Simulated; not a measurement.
# Vibrational spectrum of crystalline BiSb

BiSb in the cubic space group F4̄3m, with a = 7.142 Å. The phonons were computed with PBE by linear response on a 2 × 2 × 2 mesh of wavevectors (a plane-wave cutoff of 420 eV and 10 × 10 × 10 k-points), at the computed lattice constants. Acoustic and optical branches have colours of their own. The density of states is smoothed a little.

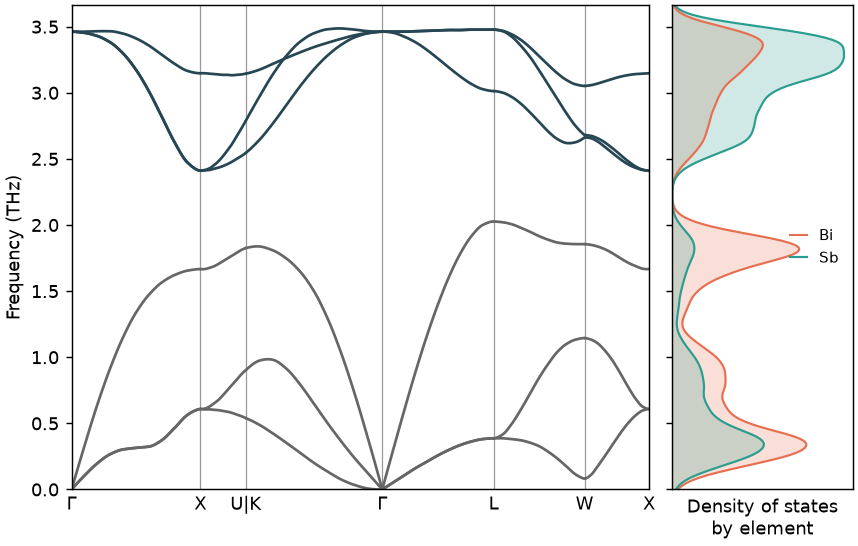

**What is the highest frequency on the path, in THz and in meV?** 3.49 THz, which is 14.4 meV.

**Which of the acoustic branches coincide along a line from Γ?** Along Γ–X, for example, the two lowest branches coincide: they are the transverse acoustic pair, which reaches 0.61 THz at X.

**What is the widest gap in the spectrum on these lines?** It runs from 2.03 to 2.41 THz, with three branches below it.

**What do the slopes of the acoustic branches at Γ tell?** The slopes of the acoustic branches next to Γ give speeds of sound towards X of 0.7 km/s for the two transverse waves and 2.4 km/s for the longitudinal one.

This is a hypothetical crystal: its structure was drawn up for calculations, not measured.

Run time: 56 s on 4 threads of Arm Neoverse V2, shared host (DFPT phonons, PBE, BiSb, 2 atoms, k-mesh 10×10×10, cutoff 420 eV, q-mesh 2×2×2).
